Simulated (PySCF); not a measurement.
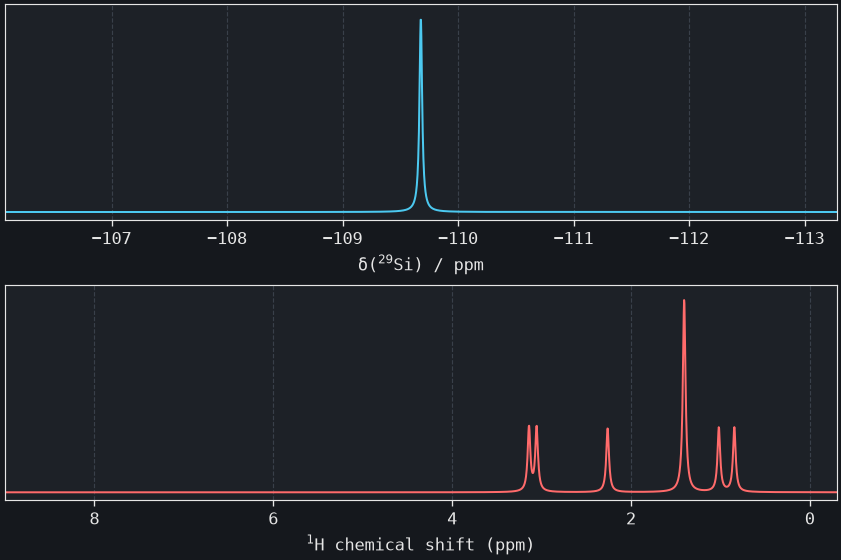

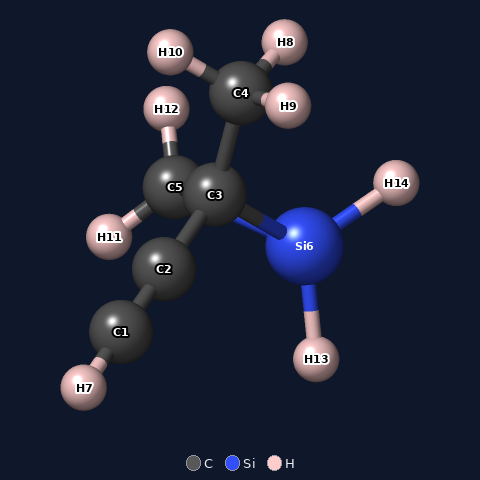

Spectrum and numbered structure of C₅H₈Si, SMILES C#C[C@]1(C)C[SiH2]1. GIAO shifts, PBE0/pcSseg-1 (IEF-PCM water) in PySCF, at a PBE0-D3(BJ)/def2-SVP geometry (no frequency check), against TMS for ²⁹Si and TMS for ¹H computed at the same level. fully decoupled, line heights follow the number of nuclei, widths are arbitrary (no quadrupolar broadening); values of one conformer, averaged over methyl-type rotors and exact or near symmetry.

Where does the ²⁹Si line lie?

Answer. At −109.7 ppm (Si6).

Which atoms give which ¹H line?

Answer.
```
δ (ppm)  nuclei        atoms
   3.14       1          H13
   3.05       1          H14
   2.26       1           H7
   1.40       3  H8, H9, H10
   1.02       1          H11
   0.84       1          H12
```

Timing: the PBE0/pcSseg-1 NMR shielding run behind this (14 atoms in its input) took 25 s of wall time on one thread of Arm Neoverse N1, with a peak memory of 0.85 GiB. The host was shared with other jobs, which can slow a run.
